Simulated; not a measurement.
# PH4+ (singlet): trial inputs and their diagnosis at a displaced geometry (v1)

3 inputs are run for PH4+ (singlet) as typed; the log has to tell whether the result can be used and what must change.

Program: an electronic-structure code, Gaussian basis. Level of theory: the settings change from run to run. These are calculated values, not measurements.

14 further runs of the same task are left out: 1 for a known fault of the program, 5 that didn't finish, 8 set aside as unsound or not needed.

## 1. The geometry

The geometry is a PBE0/def2-TZVP stationary point (not a proven minimum) with its atoms shifted at random (size 0.040 Å).

5 atoms, charge 1, spin multiplicity 1.

Atoms are counted from 1 here; the program's logs count them from 0.

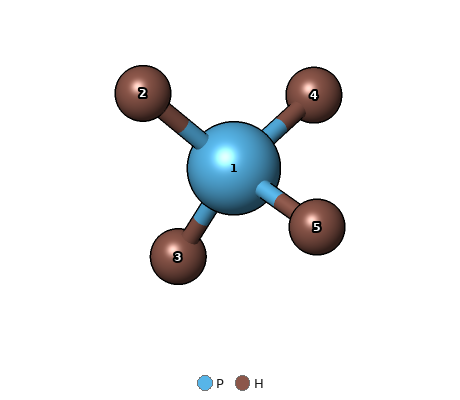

The geometry (phosphorus blue, hydrogen brown); atoms are numbered from 1 in the order of the file.

## 2. Try 1

in.yaml reads:

```yaml
crystal:
  periodic: [false, false, false]
  atoms:
    - {symbol: P, position_ang: [0.003092, -0.000113, 0.004732]}
    - {symbol: H, position_ang: [0.809432, 0.794028, 0.802080]}
    - {symbol: H, position_ang: [-0.760756, -0.763123, 0.759762]}
    - {symbol: H, position_ang: [-0.858877, 0.787259, -0.831836]}
    - {symbol: H, position_ang: [0.715190, -0.814703, -0.875414]}
basis:
  gaussian: {orbitals: 6-31G}
total_charge: 1
hamiltonian: {xc: pbe}
correlation: {active_space: {window: {electrons: 2, orbitals: 2}}}
scf: {lower_state_search: off}
```

On the command line:

```console
$ dft run in.yaml --threads 1 --pin off --events-out ev --progress --plain --max-ram 2393MiB
```

Log:

```text
Error: invalid value for `correlation.active_space`: it starts from restricted Hartree–Fock orbitals; set hamiltonian.xc: hf without magnetization.spin_polarized
```

Run time: 0.04 s. Hardware: 1 thread of Arm Neoverse V1, shared host.

Diagnosis: The run was refused. An active space is asked on a functional's orbitals. To mend it, start from Hartree-Fock.

## 3. Try 2

in.yaml reads:

```yaml
crystal:
  periodic: [false, false, false]
  atoms:
    - {symbol: P, position_ang: [0.003092, -0.000113, 0.004732]}
    - {symbol: H, position_ang: [0.809432, 0.794028, 0.802080]}
    - {symbol: H, position_ang: [-0.760756, -0.763123, 0.759762]}
    - {symbol: H, position_ang: [-0.858877, 0.787259, -0.831836]}
    - {symbol: H, position_ang: [0.715190, -0.814703, -0.875414]}
basis:
  gaussian: {orbitals: cc-pVDZ}
total_charge: 1
magnetization: {spin_polarized: false}
correlation: {method: fic_mrcisd_q, electrons: outside_noble_gas}
```

Launched as before.

Log:

```text
Error: this correlation method needs an active space: name one as the reference
```

Run time: 0.04 s. Hardware: 1 thread of Arm Neoverse V1, shared host.

**Diagnosis.** The run was refused. This method needs an active space and has none. To mend it, add an active_space block.

## 4. Try 3

in.yaml reads:

```yaml
crystal:
  periodic: [false, false, false]
  atoms:
    - {symbol: P, position_ang: [0.003092, -0.000113, 0.004732]}
    - {symbol: H, position_ang: [0.809432, 0.794028, 0.802080]}
    - {symbol: H, position_ang: [-0.760756, -0.763123, 0.759762]}
    - {symbol: H, position_ang: [-0.858877, 0.787259, -0.831836]}
    - {symbol: H, position_ang: [0.715190, -0.814703, -0.875414]}
basis:
  gaussian: {orbitals: 6-31G}
total_charge: 1
correlation: {active_space: {window: {electrons: 2, orbitals: 2}}}
magnetization: {spin_polarized: true, initial_magnetization: 0}
```

Same command.

Log:

```text
Error: invalid value for `correlation.active_space`: it starts from restricted Hartree–Fock orbitals; set hamiltonian.xc: hf without magnetization.spin_polarized
```

It took 0.05 s on 1 thread of Arm Neoverse V1, shared host.

**Diagnosis.** The run was refused. An active space is asked on unrestricted orbitals. To mend it, drop spin_polarized: true.

## 5. How the runs ended

```tsv
try	level	ended	cause	time
1	CASSCF(2,2)/6-31G	refused	an active space is asked on a functional's orbitals	0.04 s
2	'fic_mrcisd_q'/cc-pVDZ	refused	this method needs an active space and has none	0.04 s
3	CASSCF(2,2)/6-31G	refused	an active space is asked on unrestricted orbitals	0.05 s
```

3 refused.
